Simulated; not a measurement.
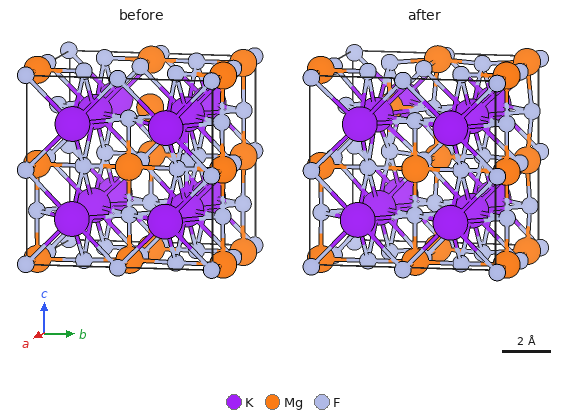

The structure of a defect cell of composition K8Mg9F24 (cell charge +2) before (left) and after (right) a relaxation, at one scale.

Style: ball-and-stick. Shown: the cell of the calculation (origin shifted), slightly off an axis.

The calculation used DFT, PBEsol, PAW, plane waves. Settings: plane-wave cutoff 420 eV; k-point mesh 1 × 1 × 1; mesh shifted by (0.25, 0.25, 0.25); no spin polarisation; atoms relaxed in a fixed cell; force threshold 0.03 eV/Å; at most 80 steps.

**Describe what moved and what it gained.**

The energy falls by 18.473 eV per cell of the calculation in 24 accepted moves (25 points after the start). The largest force component goes from 9.4 to 0.02 eV/Å. The line search rejected the trial step at point 24 of the run, counted from 0. The atom that moves furthest is an F atom (2.75 Å along [−1 0 1]). By element the largest moves are F 2.75 Å, Mg 1.87 Å, K 0.59 Å. The lattice vectors keep their values. Some distances before and after: F–Mg 2.030 → 4.495 Å, F–Mg 4.448 → 2.088 Å, F–K 2.804 → 4.971 Å, F–Mg 3.968 → 1.871 Å. New near contacts form: F–K (4.42 → 2.79 Å), F–K (4.48 → 2.83 Å), F–K (4.85 → 2.94 Å), F–K (4.90 → 3.09 Å). Near contacts open: F–K (2.80 → 4.97 Å), F–K (2.84 → 4.87 Å), F–Mg (2.03 → 4.50 Å). Among the angles between lasting bonds that change: F–Mg–F 179.2° → 86.1°, K–F–K 179.7° → 88.2°, F–Mg–F 88.5° → 170.5°. The run took 47 s on 8 threads of Intel(R) Xeon(R) 6975P-C, peak memory 1 GiB.

Limits of the set-up: the periodic images lie only 8.0 Å apart, so the values are limited by the cell's size; the cell is charged, on a uniform background, and energies carry no finite-size correction.
